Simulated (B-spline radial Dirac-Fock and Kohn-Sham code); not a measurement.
Neutral At. Computed with a B-spline radial atomic code: Dirac partial waves in the static Dirac–Fock field with Furness–McCarthy exchange, no polarisation or absorption.

A figure with this caption is to be made: «Differential cross section for elastic electron scattering and the Sherman function against angle at 189 eV, 195 eV and 2.81 keV, computed at the marked angles.» What will it show?

At 189 eV the cross section is 86.0 bohr²/sr at 0°, 0.22 at 90° and 0.53 at 180°, with minima near 50°, 110° and 160°; among the marked angles the Sherman function is largest in size at 100° (0.37), though it can peak far more sharply between them at a deep minimum; the integral is 27.3 bohr². At 195 eV the cross section is 87.5 bohr²/sr at 0°, 0.17 at 90° and 0.59 at 180°, with minima near 40°, 110° and 160°; among the marked angles the Sherman function is largest in size at 90° (0.37), though it can peak far more sharply between them at a deep minimum; the integral is 27.0 bohr². At 2.81 keV the cross section is 260 bohr²/sr at 0°, 0.046 at 90° and 0.37 at 180°, with minima near 80° and 130°; among the marked angles the Sherman function is largest in size at 120° (0.38), though it can peak far more sharply between them at a deep minimum; the integral is 7.12 bohr². The model is rough under about 200 eV.

The result:

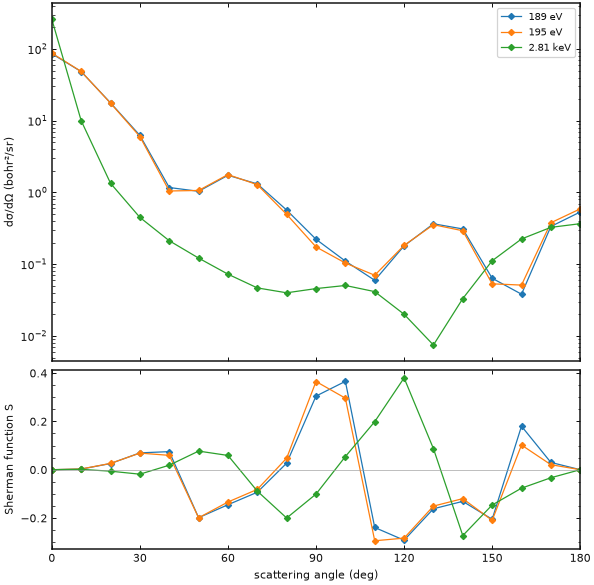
